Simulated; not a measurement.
# Copper, beta-Sn type under LDA: from relaxation to bulk modulus

Aim: take copper in the beta-Sn type structure, relax it, solve it on a dense k-mesh, switch on spin-orbit coupling, then scale the cell to 7 volumes from 88 to 112 % of the relaxed one and try a fit of the equation of state. The k-meshes are 14×14×10 for the relaxation; 27×27×13 for the dense run; 16×16×8 for spin-orbit coupling; 18×18×9 for the volumes.

Method: DFT LDA (PW92), plane waves (420 eV) with PAW, scalar-relativistic; PAW files made under PBE, frozen cores solved again for the functional.

### 1 The system as given

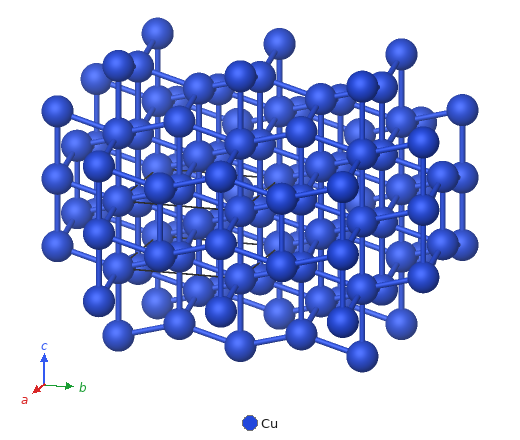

The structure, seen slightly off an axis (copper blue). 1×2×2 conventional cells are drawn; the run uses a primitive one. Any atoms on the faces are drawn again on the opposite ones, and bonded neighbours outside are added.

Structure file:

```cif
data_structure
_symmetry_space_group_name_H-M 'P 1'
_symmetry_Int_Tables_number 1
_cell_length_a 3.4074
_cell_length_b 3.4074
_cell_length_c 3.4074
_cell_angle_alpha 97.454
_cell_angle_beta 97.454
_cell_angle_gamma 137.779
_cell_volume 24.80
loop_
_atom_site_label
_atom_site_type_symbol
_atom_site_fract_x
_atom_site_fract_y
_atom_site_fract_z
_atom_site_occupancy
Cu1 Cu 0.00000 0.00000 0.00000 1
Cu2 Cu 0.75000 0.25000 0.50000 1
```

### 2 Relaxation of the cell

input.yaml

```yaml
crystal:
  lattice:
    - [-2.2477036591, 2.2477036591, 1.2272461979]
    - [2.2477036591, -2.2477036591, 1.2272461979]
    - [2.2477036591, 2.2477036591, -1.2272461979]
  atoms:
    - { symbol: Cu, position: [0.0, 0.0, 0.0] }
    - { symbol: Cu, position: [0.75, 0.25, 0.5] }
hamiltonian:
  xc: lda
  pseudopotentials:
    kind: paw
    paw:
      Cu: "pseudopotentials/Cu.paw"
basis:
  ecutwfc: 420
  fft_grid_basis: typed
kpoints:
  mp_grid: { grid: [14, 14, 10], shift: [0, 0, 0] }
magnetization:
  spin_polarized: false
scf:
  occupations: { method: fermi_dirac, width: 0.1 }
relax:
  max_steps: 60
  f_tol: 0.01
  cell: {}
```

Standard output:

```text
Warning: <dir> the record states the generating functional pbe (its physics header spells it `PBE`), which answers neither for hamiltonian.xc's functional nor for the lda family's — results may be inconsistent (PPs are generated against a specific XC)
Warning: crystal.symmetry: narrowed to the stabiliser of the k-point mesh — unitary ops 16 → 4; excluded 12 operations that carry a point of the 14×14×10 mesh (shift [0, 0, 0]) off the mesh (the run samples exactly the mesh kpoints.mp_grid names, as under crystal.symmetry.detect: false, and its converged state has the mesh's symmetry, not the crystal's; ε∞, the Born charges and the force constants of a linear response (`dielectric:` by the response, `phonons.method: dfpt`) are averaged over those of the crystal's operations that the state keeps within a tolerance, where `mesh_tensors`, `unaveraged_element` or `gamma_mean_max_change_ev_ang2` stands beside them; a row that `dielectric.field_direction` solves alone is averaged likewise, with nothing beside; a Γ-centred mesh of equal divisions is mapped onto itself by every operation and keeps the whole group, as does a half-shifted one under kpoints.further_shifts: images)
Warning: RAYON_NUM_THREADS=2 ignored (pool sized by the plan → 2); use --threads N
Engine: dft, x86_64-unknown-linux-gnu
Pseudopotentials: kind: paw
Pseudopotential: Cu, paw, valence charge 19, recommended cutoff 420 eV (normal), <dir>
Functional definition: SPW92
  exchange = slater_x
  correlation = pw_c
Crystal: 2 atoms, lattice volume = 24.801 Å³
Basis set: ecut = 420 eV, 501 PW (Γ)
Bands: 23, of which v1, the nominal top of the filled ones, is band 19 counted from 1 (18 counted from 0)
Symmetry: 4 space group operations
k-points: 534 of 1960
Non-local potential: Cu, projectors of the file, l = 0: 3, l = 1: 2, l = 2: 3, l = 3: 1
PAW form: soft (Blöchl's): semilocal exchange-correlation on the pseudo side does not see the compensation charge
PAW frozen core: Cu, regenerated for the run's functional, and the local potential with it (the file was generated under x = pbe(κ = 0.804, μ = 0.2195149727645171), c = pbe(β = 0.06672455060314922))
PAW one-centre angular grid: Cu, 590 points (default); XC on 64 Gauss nodes
Initial density: superposition of atomic densities (neutral atoms: chi_scale 0, normalization atom), corrected by the library's trained network
Initial wavefunctions: pseudopotential atomic-orbital guess
Functional: x = slater, c = lda
SCF iter   1: F=—  HF=-13110.684564 eV  |F-HF|=—  |Δ(HF+E_count)|=         —  Δρ=2.29e-2  dr2=5.74e-2  ethr=1.77e-3  ⟨swp⟩=5.5  Hψ=45957  notcnv=0
preconditioner: auto → Kerker (q_TF=auto, 2.929 Å⁻¹)  [metal: Δε(μ)=0.006 eV  Ē_g=10.023 eV  σ=0.100 eV  W_gap=0.01  n_scr=16 (ndim 8)  ℏωp=35.0 eV  f_vac=0.000  D(μ)=0.68/eV (n_scr^D=4)]
SCF iter   2: F=—  HF=-13110.671034 eV  |F-HF|=—  |Δ(HF+E_count)|=   1.35e-2  Δρ=2.46e-3  dr2=5.84e-4  ethr=1.51e-4  ⟨swp⟩=2.0  Hψ=23605  notcnv=0
SCF iter   3: F=—  HF=-13110.670511 eV  |F-HF|=—  |Δ(HF+E_count)|=   5.24e-4  Δρ=2.63e-3  dr2=6.51e-4  ethr=1.54e-6  ⟨swp⟩=2.0  Hψ=20665  notcnv=0
SCF iter   4: F=—  HF=-13110.670307 eV  |F-HF|=—  |Δ(HF+E_count)|=   2.03e-4  Δρ=7.41e-4  dr2=5.56e-5  ethr=1.54e-6  ⟨swp⟩=1.7  Hψ=15939  notcnv=0
SCF iter   5: F=—  HF=-13110.670297 eV  |F-HF|=—  |Δ(HF+E_count)|=   9.93e-6  Δρ=1.99e-4  dr2=5.68e-6  ethr=1.46e-7  ⟨swp⟩=1.2  Hψ=13482  notcnv=0
SCF iter   6: F=—  HF=-13110.670296 eV  |F-HF|=—  |Δ(HF+E_count)|=   1.45e-6  Δρ=2.60e-5  dr2=1.17e-7  ethr=1.50e-8  ⟨swp⟩=1.1  Hψ=12603  notcnv=0
SCF iter   7: F=-13110.670296 eV  HF=-13110.670296 eV  |F-HF|=4.13e-10  |Δ(HF+E_count)|=   3.89e-8  Δρ=4.36e-6  dr2=3.23e-9  ethr=2.63e-10  ⟨swp⟩=4.2  Hψ=45326  notcnv=0
SCF 1 converged in 7 iterations: F = -13110.670296 eV  dr2 = 3.23e-9
relax step   1: F+E_penalty+E_count = -13110.67029594 eV  Δ(F+E_penalty+E_count) = +0.000e0 eV  max|allowed force component| = 1.159e-3 eV/Å  Δτ_max = 0.0000 Å  P = -5.158 GPa  Ω = 24.801 Å³  (7 SCF iters, dr2 threshold 1.00e-7 eV, accepted)
[... from here on, the SCF cycles and remarks between the steps are left out ...]
relax step   2: F+E_penalty+E_count = -13110.69463930 eV  Δ(F+E_penalty+E_count) = -2.434e-2 eV  max|allowed force component| = 4.421e-4 eV/Å  Δτ_max = 0.0000 Å  P = -2.641 GPa  Ω = 24.325 Å³  energy of the carried Pulay correction = +3.038e-4 eV  (6 SCF iters, dr2 threshold 2.00e-7 eV, accepted)
relax step   3: F+E_penalty+E_count = -13110.70472413 eV  Δ(F+E_penalty+E_count) = -1.008e-2 eV  max|allowed force component| = 1.029e-3 eV/Å  Δτ_max = 0.0001 Å  P = +0.748 GPa  Ω = 23.807 Å³  energy of the carried Pulay correction = +6.455e-4 eV  (6 SCF iters, dr2 threshold 2.00e-7 eV, accepted)
relax step   4: F+E_penalty+E_count = -13110.70592426 eV  Δ(F+E_penalty+E_count) = -1.200e-3 eV  max|allowed force component| = 3.111e-5 eV/Å  Δτ_max = 0.0000 Å  P = -0.068 GPa  Ω = 23.916 Å³  energy of the carried Pulay correction = +5.727e-4 eV  (6 SCF iters, dr2 threshold 2.00e-7 eV, accepted)
relax step   5: F+E_penalty+E_count = -13110.71207098 eV  Δ(F+E_penalty+E_count) = -6.147e-3 eV  max|allowed force component| = 6.326e-4 eV/Å  Δτ_max = 0.0001 Å  P = +0.108 GPa  Ω = 23.866 Å³  energy of the carried Pulay correction = +6.051e-4 eV  (6 SCF iters, dr2 threshold 2.00e-7 eV, accepted)
relax step   6: F+E_penalty+E_count = -13110.75877389 eV  Δ(F+E_penalty+E_count) = -4.670e-2 eV  max|allowed force component| = 3.656e-4 eV/Å  Δτ_max = 0.0001 Å  P = -0.290 GPa  Ω = 23.743 Å³  energy of the carried Pulay correction = +6.857e-4 eV  (6 SCF iters, dr2 threshold 2.00e-7 eV, accepted)
relax step   7: F+E_penalty+E_count = -13110.84568935 eV  Δ(F+E_penalty+E_count) = -8.692e-2 eV  max|allowed force component| = 1.424e-3 eV/Å  Δτ_max = 0.0002 Å  P = -0.879 GPa  Ω = 23.451 Å³  energy of the carried Pulay correction = +8.785e-4 eV  (6 SCF iters, dr2 threshold 2.00e-7 eV, accepted)
relax step   8: F+E_penalty+E_count = -13110.95732983 eV  Δ(F+E_penalty+E_count) = -1.116e-1 eV  max|allowed force component| = 2.835e-3 eV/Å  Δτ_max = 0.0003 Å  P = -0.571 GPa  Ω = 22.909 Å³  energy of the carried Pulay correction = +1.241e-3 eV  (6 SCF iters, dr2 threshold 2.00e-7 eV, accepted)
relax step   9: F+E_penalty+E_count = -13111.06823702 eV  Δ(F+E_penalty+E_count) = -1.109e-1 eV  max|allowed force component| = 1.937e-3 eV/Å  Δτ_max = 0.0003 Å  P = +0.427 GPa  Ω = 22.221 Å³  energy of the carried Pulay correction = +1.713e-3 eV  (6 SCF iters, dr2 threshold 2.00e-7 eV, accepted)
relax step  10: F+E_penalty+E_count = -13111.15694521 eV  Δ(F+E_penalty+E_count) = -8.871e-2 eV  max|allowed force component| = 2.716e-4 eV/Å  Δτ_max = 0.0000 Å  P = +1.477 GPa  Ω = 21.543 Å³  energy of the carried Pulay correction = +2.189e-3 eV  (6 SCF iters, dr2 threshold 2.00e-7 eV, accepted)
relax step  11: F+E_penalty+E_count = -13111.16855783 eV  Δ(F+E_penalty+E_count) = -1.161e-2 eV  max|allowed force component| = 8.451e-3 eV/Å  Δτ_max = 0.0012 Å  P = -0.651 GPa  Ω = 21.405 Å³  energy of the carried Pulay correction = +2.287e-3 eV  (6 SCF iters, dr2 threshold 2.00e-7 eV, accepted)
relax step  12: F+E_penalty+E_count = -13111.17014398 eV  Δ(F+E_penalty+E_count) = -1.586e-3 eV  max|allowed force component| = 1.301e-3 eV/Å  Δτ_max = 0.0020 Å  P = +0.641 GPa  Ω = 21.412 Å³  energy of the carried Pulay correction = +2.279e-3 eV  (6 SCF iters, dr2 threshold 2.00e-7 eV, accepted)
relax step  13: F+E_penalty+E_count = -13111.17039631 eV  Δ(F+E_penalty+E_count) = -2.523e-4 eV  max|allowed force component| = 1.268e-3 eV/Å  Δτ_max = 0.0013 Å  P = +0.075 GPa  Ω = 21.441 Å³  energy of the carried Pulay correction = +2.259e-3 eV  (6 SCF iters, dr2 threshold 2.00e-7 eV, accepted)
relax step  14: F+E_penalty+E_count = -13111.17044517 eV  Δ(F+E_penalty+E_count) = -4.886e-5 eV  max|allowed force component| = 3.192e-3 eV/Å  Δτ_max = 0.0025 Å  P = +0.066 GPa  Ω = 21.438 Å³  energy of the carried Pulay correction = +2.262e-3 eV  (6 SCF iters, dr2 threshold 9.17e-8 eV, accepted)
relax step  15: F+E_penalty+E_count = -13111.17048717 eV  Δ(F+E_penalty+E_count) = -4.201e-5 eV  max|allowed force component| = 1.631e-2 eV/Å  Δτ_max = 0.0351 Å  P = -0.434 GPa  Ω = 21.432 Å³  energy of the carried Pulay correction = +2.267e-3 eV  (6 SCF iters, dr2 threshold 3.43e-8 eV, accepted)
relax step  16: F+E_penalty+E_count = -13111.17091410 eV  Δ(F+E_penalty+E_count) = -4.269e-4 eV  max|allowed force component| = 1.085e-3 eV/Å  Δτ_max = 0.0052 Å  P = +0.028 GPa  Ω = 21.419 Å³  energy of the carried Pulay correction = +2.275e-3 eV  (6 SCF iters, dr2 threshold 2.00e-7 eV, accepted)
relax step  17: F+E_penalty+E_count = -13111.17091492 eV  Δ(F+E_penalty+E_count) = -8.228e-7 eV  max|allowed force component| = 6.186e-5 eV/Å  Δτ_max = 0.0005 Å  P = +0.000 GPa  Ω = 21.420 Å³  energy of the carried Pulay correction = +2.274e-3 eV  (6 SCF iters, dr2 threshold 1.62e-8 eV, accepted)
relax step  18: F+E_penalty+E_count = -13111.26686514 eV  Δ(F+E_penalty+E_count) = -9.595e-2 eV  max|allowed force component| = 1.496e-3 eV/Å  Δτ_max = 0.0000 Å  P = +6.440 GPa  Ω = 21.420 Å³  stress off target by 1.75e1 GPa  SCF on the basis re-selected at this cell (its energy is not comparable with the rows above)  (6 SCF iters)
relax step  19: F+E_penalty+E_count = -13111.32639842 eV  Δ(F+E_penalty+E_count) = -5.953e-2 eV  max|allowed force component| = 2.346e-2 eV/Å  Δτ_max = 0.0334 Å  P = +4.518 GPa  Ω = 21.514 Å³  energy of the carried Pulay correction = -1.193e-4 eV  (6 SCF iters, dr2 threshold 2.00e-7 eV, accepted)
relax step  20: F+E_penalty+E_count = -13111.36748026 eV  Δ(F+E_penalty+E_count) = -4.108e-2 eV  max|allowed force component| = 4.237e-2 eV/Å  Δτ_max = 0.0555 Å  P = +1.278 GPa  Ω = 21.769 Å³  energy of the carried Pulay correction = -3.424e-4 eV  (6 SCF iters, dr2 threshold 2.00e-7 eV, accepted)
relax step  21: F+E_penalty+E_count = -13111.40304643 eV  Δ(F+E_penalty+E_count) = -3.557e-2 eV  max|allowed force component| = 3.111e-2 eV/Å  Δτ_max = 0.0654 Å  P = +0.347 GPa  Ω = 21.725 Å³  energy of the carried Pulay correction = -3.302e-4 eV  (6 SCF iters, dr2 threshold 2.00e-7 eV, accepted)
relax step  22: F+E_penalty+E_count = -13111.40961883 eV  Δ(F+E_penalty+E_count) = -6.572e-3 eV  max|allowed force component| = 2.381e-3 eV/Å  Δτ_max = 0.0412 Å  P = -0.398 GPa  Ω = 21.707 Å³  energy of the carried Pulay correction = -3.305e-4 eV  (6 SCF iters, dr2 threshold 2.00e-7 eV, accepted)
relax step  23: F+E_penalty+E_count = -13111.40981078 eV  Δ(F+E_penalty+E_count) = -1.920e-4 eV  max|allowed force component| = 1.352e-3 eV/Å  Δτ_max = 0.0010 Å  P = +0.048 GPa  Ω = 21.671 Å³  energy of the carried Pulay correction = -3.007e-4 eV  (6 SCF iters, dr2 threshold 2.00e-7 eV, accepted)
relax step  24: F+E_penalty+E_count = -13111.40981369 eV  Δ(F+E_penalty+E_count) = -2.912e-6 eV  max|allowed force component| = 9.997e-5 eV/Å  Δτ_max = 0.0011 Å  P = +0.007 GPa  Ω = 21.675 Å³  energy of the carried Pulay correction = -3.042e-4 eV  (6 SCF iters, dr2 threshold 3.94e-8 eV, accepted)
relax step  25: F+E_penalty+E_count = -13111.42338856 eV  Δ(F+E_penalty+E_count) = -1.357e-2 eV  max|allowed force component| = 2.173e-3 eV/Å  Δτ_max = 0.0000 Å  P = +1.210 GPa  Ω = 21.675 Å³  stress off target by 3.29e0 GPa  SCF on the basis re-selected at this cell (its energy is not comparable with the rows above)  (6 SCF iters)
relax step  26: F+E_penalty+E_count = -13111.42807511 eV  Δ(F+E_penalty+E_count) = -4.687e-3 eV  max|allowed force component| = 7.210e-4 eV/Å  Δτ_max = 0.0153 Å  P = -0.070 GPa  Ω = 21.813 Å³  energy of the carried Pulay correction = -1.044e-4 eV  (6 SCF iters, dr2 threshold 2.00e-7 eV, accepted)
relax step  27: F+E_penalty+E_count = -13111.42840140 eV  Δ(F+E_penalty+E_count) = -3.263e-4 eV  max|allowed force component| = 1.396e-4 eV/Å  Δτ_max = 0.0044 Å  P = +0.022 GPa  Ω = 21.801 Å³  energy of the carried Pulay correction = -9.561e-5 eV  (6 SCF iters, dr2 threshold 2.00e-7 eV, accepted)
relax step  28: F+E_penalty+E_count = -13111.42841216 eV  Δ(F+E_penalty+E_count) = -1.076e-5 eV  max|allowed force component| = 8.891e-5 eV/Å  Δτ_max = 0.0010 Å  P = +0.002 GPa  Ω = 21.803 Å³  energy of the carried Pulay correction = -9.737e-5 eV  (6 SCF iters, dr2 threshold 4.17e-8 eV, accepted)
relax step  29: F+E_penalty+E_count = -13111.42852446 eV  Δ(F+E_penalty+E_count) = -1.123e-4 eV  max|allowed force component| = 6.896e-5 eV/Å  Δτ_max = 0.0000 Å  P = -0.001 GPa  Ω = 21.803 Å³  stress off target by 1.93e-2 GPa  SCF on the basis re-selected at this cell (its energy is not comparable with the rows above)  (6 SCF iters)
basis re-selected at this cell: Δ(F+E_penalty+E_count) = -1.123e-4 eV, ΔP = -0.004 GPa vs the last step (what re-selecting the basis moved, of the pressure what is left beyond the Pulay correction that the steps carried, after the strain that the cell walked since its last selection, with what the two solves' SCF thresholds leave and, on support functions, any second-order correction that the steps lacked; it is no measure of the basis error at this ecutwfc). This SCF's stress stands 1.93e-2 GPa from its target on what of the cell is left free (relax.cell.stress_tol is 5.00e-2 GPa) and its largest allowed force component is 6.90e-5 eV/Å (relax.f_tol is 1.00e-2 eV/Å): within both
SCF converged after 6 iterations
Free energy (F): -13111.428524 eV
Harris-Foulkes:  -13111.428524 eV  (|F-HF|=1.82e-12)
Internal energy: -13111.403411 eV  (E = F + TS)
E sigma→0 (E₀):  -13111.415968 eV
Entropy (-TS):   -0.025113 eV (-12.557 meV/atom)
Fermi energy:    18.081266 eV
--- Per-component energies (eV) ---
  E_band       = -668.529716
  E_kinetic    = 603.140991
  E_local      = -7808.898924  (includes V_loc(G=0)·N_el)
  E_nonlocal   = 786.715294
  E_hartree    = 3442.120546
  E_xc         = -179.812410
  E_vxc        = -233.230471  (∫ρ·V_xc dr)
  E_paw        = -3184.599240  (= ΣΔE_a)
  E_vpaw       = -900.498152  (= ΣTr[D̂ρ^β])
  E_aug_tail   = 0.000453  (compensation charges beyond the density's cutoff)
  E_ewald      = -6770.969440
  E_core_change = 0.899320  (= ΣΔE_core)
  E_smearing   = -0.025113  (= −TS)
  E_closure    = -0.000000  (closes the sum)
  Σ components = -13111.428524   (vs F -13111.428524, Δ=0.00e0)
--- Forces (eV/Å), atoms counted from 1 ---
  atom   1  Cu    -0.00006896     0.00006896    -0.00000000
  atom   2  Cu     0.00006896    -0.00006896     0.00000000
  max |Σ_I F_I| component: 0.00e0 eV/Å
--- Stress (GPa, compression-positive) ---
       -0.002333       0.010280      -0.010398
        0.010280      -0.002333      -0.010398
       -0.010398      -0.010398       0.000371
  P = ⅓ Tr σ = -0.0014 GPa (-0.014 kbar)
--- Relaxed structure (26 steps of the walk, 26 accepted, 3 SCFs on fresh bases) ---
  F+E_penalty+E_count = -13111.42852446 eV   max|allowed force component| = 6.896e-5 eV/Å   (the final SCF, on the basis selected at the relaxed cell)
  cell:  # Å, volume = 21.8033 Å³
    - [-1.671916429410298, 1.3774320326181853, 1.22601872648299]
    - [1.3774320326181853, -1.671916429410298, 1.22601872648299]
    - [3.1280172396893065, 3.1280172396893065, -1.7653674385426572]
  atoms:
    - { symbol: Cu, position: [-0.041329704124092745, 0.041329704124092745, 0.0] }
    - { symbol: Cu, position: [0.7913297041240929, 0.20867029587590727, 0.49999999999999994] }
```

It took 1.8 min on 2 threads of Intel Xeon 6975P-C (Granite Rapids), shared host; peak memory 0.56 GiB.

Step by step:

| step | energy change (meV/atom) | largest force (eV/Å) | pressure (GPa) | volume (Å³/atom) |
| --- | --- | --- | --- | --- |
| 1 | 0.00 | 0.0012 | -5.16 | 12.401 |
| 2 | -12.17 | 0.0004 | -2.64 | 12.163 |
| 3 | -17.21 | 0.0010 | 0.75 | 11.904 |
| 4 | -17.81 | 0.0000 | -0.07 | 11.958 |
| 5 | -20.89 | 0.0006 | 0.11 | 11.933 |
| 6 | -44.24 | 0.0004 | -0.29 | 11.871 |
| 7 | -87.70 | 0.0014 | -0.88 | 11.726 |
| 8 | -143.52 | 0.0028 | -0.57 | 11.455 |
| 9 | -198.97 | 0.0019 | 0.43 | 11.110 |
| 10 | -243.32 | 0.0003 | 1.48 | 10.771 |
| 11 | -249.13 | 0.0085 | -0.65 | 10.703 |
| 12 | -249.92 | 0.0013 | 0.64 | 10.706 |
| 13 | -250.05 | 0.0013 | 0.08 | 10.721 |
| 14 | -250.07 | 0.0032 | 0.07 | 10.719 |
| 15 | -250.10 | 0.0163 | -0.43 | 10.716 |
| 16 | -250.31 | 0.0011 | 0.03 | 10.710 |
| 17 | -250.31 | 0.0001 | 0.00 | 10.710 |
| 18 | -298.28 | 0.0015 | 6.44 | 10.710 |
| 19 | -328.05 | 0.0235 | 4.52 | 10.757 |
| 20 | -348.59 | 0.0424 | 1.28 | 10.884 |
| 21 | -366.38 | 0.0311 | 0.35 | 10.863 |
| 22 | -369.66 | 0.0024 | -0.40 | 10.854 |
| 23 | -369.76 | 0.0014 | 0.05 | 10.836 |
| 24 | -369.76 | 0.0001 | 0.01 | 10.838 |
| 25 | -376.55 | 0.0022 | 1.21 | 10.838 |
| 26 | -378.89 | 0.0007 | -0.07 | 10.906 |
| 27 | -379.05 | 0.0001 | 0.02 | 10.901 |
| 28 | -379.06 | 0.0001 | 0.00 | 10.902 |
| 29 | -379.11 | 0.0001 | 0.00 | 10.902 |

Steps that repeat a cell are solved on a basis chosen anew, so their changes of energy are no gain of the relaxation.

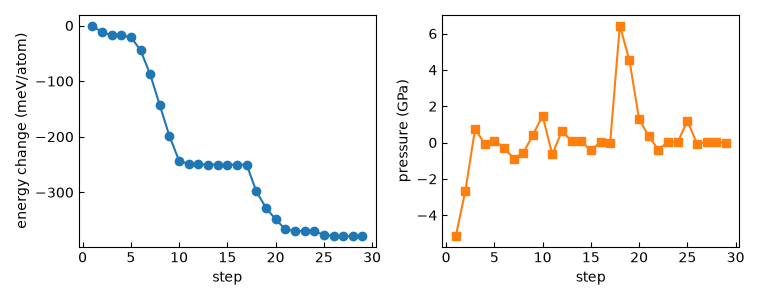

Energy and pressure over the accepted steps.

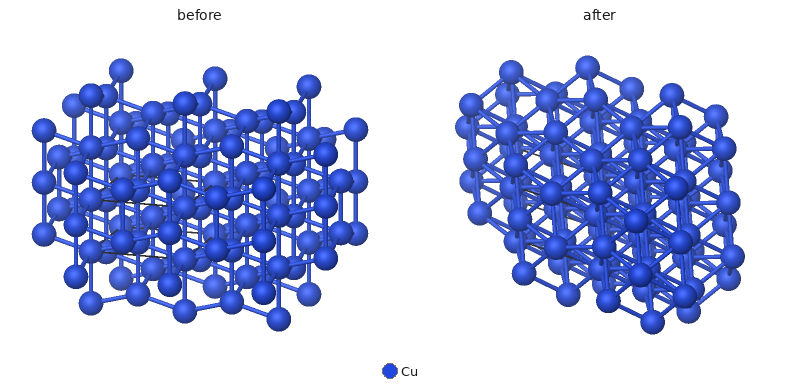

Before and after, at one scale. The cells drawn are those of the first picture.

The cell of the run, before and after:

|  | before | after | change |
| --- | --- | --- | --- |
| a (Å) | 3.407 | 2.489 | -26.9 % |
| b (Å) | 3.407 | 2.489 | -26.9 % |
| c (Å) | 3.407 | 4.763 | +39.8 % |
| α (°) | 97.45 | 105.09 | +7.8 % |
| β (°) | 97.45 | 105.09 | +7.8 % |
| γ (°) | 137.78 | 120.05 | -12.9 % |
| volume (Å³/atom) | 12.401 | 10.902 | -12.1 % |
| shortest distance (Å) | 2.330 | 2.487 | +6.7 % |
| space group (spins left aside) | I4_1/amd | P6_3/mmc | changed |

### 3 Single point on a dense mesh

input.yaml

```yaml
crystal:
  lattice:
    - [-1.6719164294, 1.3774320326, 1.2260187265]
    - [1.3774320326, -1.6719164294, 1.2260187265]
    - [3.1280172397, 3.1280172397, -1.7653674385]
  atoms:
    - { symbol: Cu, position: [0.9586702959, 0.0413297041, 1.0] }
    - { symbol: Cu, position: [0.7913297041, 0.2086702959, 0.5] }
hamiltonian:
  xc: lda
  pseudopotentials:
    kind: paw
    paw:
      Cu: "pseudopotentials/Cu.paw"
basis:
  ecutwfc: 420
  fft_grid_basis: typed
kpoints:
  mp_grid: { grid: [27, 27, 13], shift: [0, 0, 0] }
magnetization:
  spin_polarized: false
scf:
  occupations: { method: fermi_dirac, width: 0.1 }
```

Standard output, shortened:

```text
Warning: <dir> the record states the generating functional pbe (its physics header spells it `PBE`), which answers neither for hamiltonian.xc's functional nor for the lda family's — results may be inconsistent (PPs are generated against a specific XC)
Warning: RAYON_NUM_THREADS=2 ignored (pool sized by the plan → 2); use --threads N
[...]
[... 3 set-up lines as earlier in the session ...]
[...]
Crystal: 2 atoms, lattice volume = 21.803 Å³
Basis set: ecut = 420 eV, 391 PW (Γ)
Bands: 23, of which v1, the nominal top of the filled ones, is band 19 counted from 1 (18 counted from 0)
[... 1 set-up line as earlier in the session ...]
Space group: C2/c (ITA 15), of the structure as read, at distance tolerance 2.8e-5 Å
k-points: 2464 of 9477
[...]
SCF iter   1: F=—  HF=-13111.449320 eV  |F-HF|=—  |Δ(HF+E_count)|=         —  Δρ=2.49e-2  dr2=6.00e-2  ethr=1.77e-3  ⟨swp⟩=5.3  Hψ=210183  notcnv=0
[...]
SCF iter   6: F=-13111.433850 eV  HF=-13111.433850 eV  |F-HF|=3.64e-12  |Δ(HF+E_count)|=   1.28e-9  Δρ=4.14e-7  dr2=8.40e-12  ethr=1.72e-12  ⟨swp⟩=1.2  Hψ=171747  notcnv=0
[...]
SCF converged after 6 iterations
Free energy (F): -13111.433850 eV
[...]
E sigma→0 (E₀):  -13111.423266 eV
Entropy (-TS):   -0.021168 eV (-10.584 meV/atom)
Fermi energy:    18.122746 eV
[...]
```

It took 13 s on 2 threads of Intel Xeon 6975P-C (Granite Rapids), shared host; peak memory 1.1 GiB.

[end of part 1 of 2]
